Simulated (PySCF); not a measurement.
## CH5OSi: geometry relaxation

CH5OSi, multiplicity 2, SMILES O[CH][SiH3], computed with PBE0-D3(BJ)/def2-SVP geometry optimisation, gas phase (PySCF 2.14.0).

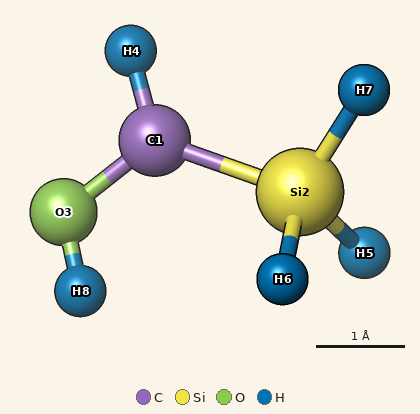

Fig. 1: The structure as given in the input (ball-and-stick view, seen at a tilt; atoms are numbered from 1 in the order of the input). Bond lengths as drawn: C–H 1.09 Å, C–O 1.35 Å, C–Si 1.86 Å, H–O 0.94 Å and H–Si 1.45 to 1.48 Å.

**The input**
```
{"job": {"xc": "PBE0", "basis": "def2-SVP", "d3": "d3bj", "grid": 2, "kind": "geom", "shake": 0.01}, "charge": 0, "multiplicity": 2}
C      0.770813     0.442917     0.340538
Si    -0.860791    -0.436295     0.202695
O      1.557679     0.724715    -0.717835
H      1.236689     0.788673     1.258781
H     -0.685801    -1.874362    -0.093177
H     -1.601682     0.124637    -0.944243
H     -1.553577    -0.251356     1.465934
H      1.182747     0.452519    -1.540594
```

The first line tells a small driver script what to run in PySCF; the rest is the geometry in Å.

Launch command:
```bash
OMP_NUM_THREADS=1 python <driver script> task.json out
```

**The program's output**
```
step   0  E = -405.32619437  max force = 0.018274
step   1  E = -405.32825731  max force = 0.002669
step   2  E = -405.32829831  max force = 0.000724
step   3  E = -405.32830642  max force = 0.000931
step   4  E = -405.32831519  max force = 0.000383
optimisation converged
```

**Trajectory as extended XYZ (Å, eV, eV/Å), 5 frames, from step=0 to step=4**
```
8
Properties=species:S:1:pos:R:3:forces:R:3 step=0 energy=-11029.48754
C     0.7708    0.4429    0.3405   -0.3662  -0.1408  -0.3610
Si   -0.8608   -0.4363    0.2027    0.9397   0.2494  -0.1387
O     1.5577    0.7247   -0.7178    0.8556   0.4554   0.7185
H     1.2367    0.7887    1.2588    0.0117   0.0319   0.3392
H    -0.6858   -1.8744   -0.0932   -0.0466  -0.4499  -0.0391
H    -1.6017    0.1246   -0.9442   -0.3124   0.1822  -0.3061
H    -1.5536   -0.2514    1.4659   -0.4940   0.0325   0.6204
H     1.1827    0.4525   -1.5406   -0.5878  -0.3608  -0.8332
8
Properties=species:S:1:pos:R:3:forces:R:3 step=1 energy=-11029.54367
C     0.7546    0.4758    0.2995    0.0004   0.0051   0.1372
Si   -0.8509   -0.4379    0.1989   -0.0672  -0.0034  -0.0764
O     1.5532    0.7756   -0.7496   -0.0276  -0.0292  -0.0970
H     1.2083    0.7856    1.2488   -0.0139  -0.0248  -0.0523
H    -0.7152   -1.9134   -0.0607    0.0223   0.0304  -0.0029
H    -1.6500    0.1141   -0.9497    0.0144  -0.0394   0.0170
H    -1.6051   -0.2599    1.4746    0.0377   0.0286   0.0132
H     1.1253    0.5226   -1.5776    0.0338   0.0327   0.0611
8
Properties=species:S:1:pos:R:3:forces:R:3 step=2 energy=-11029.54479
C     0.7543    0.4741    0.3042   -0.0373  -0.0069  -0.0024
Si   -0.8519   -0.4360    0.1948   -0.0328  -0.0050   0.0109
O     1.5498    0.7711   -0.7489    0.0338   0.0090  -0.0112
H     1.2102    0.7788    1.2521    0.0132  -0.0074  -0.0106
H    -0.7087   -1.9100   -0.0605    0.0086   0.0013  -0.0030
H    -1.6504    0.1070   -0.9559    0.0072  -0.0108  -0.0018
H    -1.5989   -0.2502    1.4733    0.0052   0.0092   0.0053
H     1.1158    0.5277   -1.5750    0.0021   0.0107   0.0128
8
Properties=species:S:1:pos:R:3:forces:R:3 step=3 energy=-11029.54501
C     0.7510    0.4693    0.2989    0.0169   0.0370  -0.0292
Si   -0.8579   -0.4373    0.1942    0.0269  -0.0024  -0.0020
O     1.5568    0.7733   -0.7454   -0.0054  -0.0057   0.0232
H     1.2077    0.7667    1.2475    0.0044  -0.0083   0.0479
H    -0.7102   -1.9114   -0.0529   -0.0079  -0.0168   0.0049
H    -1.6591    0.0944   -0.9581   -0.0086   0.0070  -0.0094
H    -1.5944   -0.2393    1.4770   -0.0047  -0.0003  -0.0031
H     1.1264    0.5469   -1.5770   -0.0217  -0.0105  -0.0322
8
Properties=species:S:1:pos:R:3:forces:R:3 step=4 energy=-11029.54525
C     0.7525    0.4712    0.3009   -0.0026   0.0197  -0.0135
Si   -0.8557   -0.4370    0.1941    0.0101  -0.0057   0.0044
O     1.5542    0.7726   -0.7470    0.0013  -0.0017   0.0101
H     1.2103    0.7673    1.2505    0.0037  -0.0107   0.0066
H    -0.7094   -1.9120   -0.0529   -0.0033  -0.0030   0.0043
H    -1.6551    0.0962   -0.9597    0.0009   0.0014  -0.0030
H    -1.5961   -0.2400    1.4749   -0.0036   0.0004  -0.0022
H     1.1195    0.5444   -1.5765   -0.0064  -0.0004  -0.0068
```

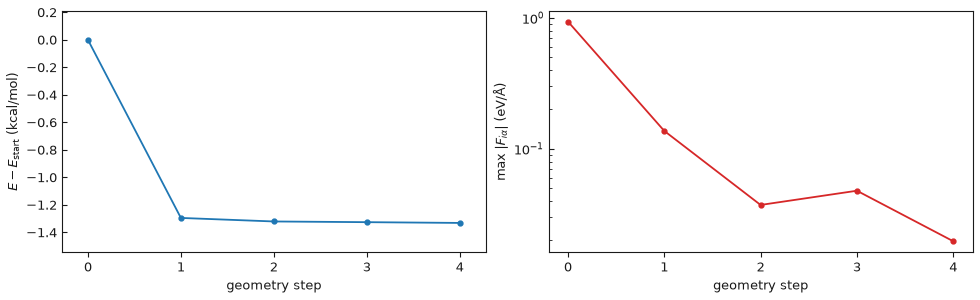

Fig. 2: Progress of the relaxation, step by step (steps are counted from 0).

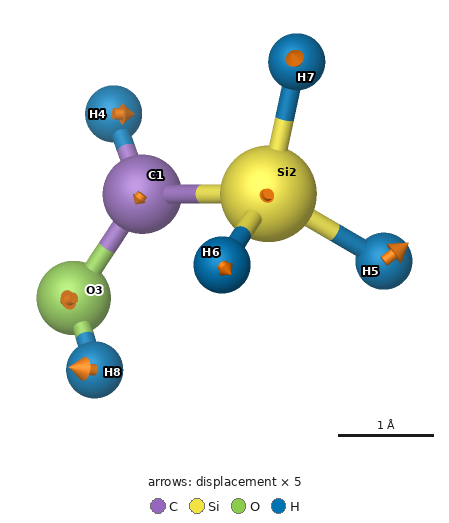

Fig. 3: The starting structure with the displacements as orange arrows, magnified 5 times (ball-and-stick view, seen at a tilt). The two geometries are laid on each other by the best rigid fit. The largest move after the best rigid fit is that of H5, 0.066 Å. Largest moves by element: H 0.066 Å, O 0.044 Å, C 0.027 Å, Si 0.026 Å. Among the contacts that change: Si2–H7 1.453 → 1.492 Å, Si2–H5 1.479 → 1.503 Å, O3–H8 0.944 → 0.964 Å, C1–H4 1.086 → 1.095 Å. Among the angles that change: Si2–C1–H4 126.1° → 123.1°, C1–O3–H8 113.1° → 110.3°, H6–Si2–H7 112.8° → 110.4°. Over 4 geometry steps the energy falls by 1.33 kcal/mol. Largest force component: 0.94 eV/Å at the start, 0.02 eV/Å at the end. (Atoms are counted from 1 in the order of the input.)

**Results in brief**

| quantity | value |
| --- | --- |
| outcome | converged |
| total energy | −405.328315 hartree |
| ⟨S²⟩ | 0.754 |
| dipole moment | 0.81 D |
| point group | C1 |
| hardware | 1 CPU thread, shared host |
| wall time | 29 s |
| peak memory | 0.38 GiB |

Hardware used: one thread of Arm Neoverse N1. The machine was shared with other jobs.
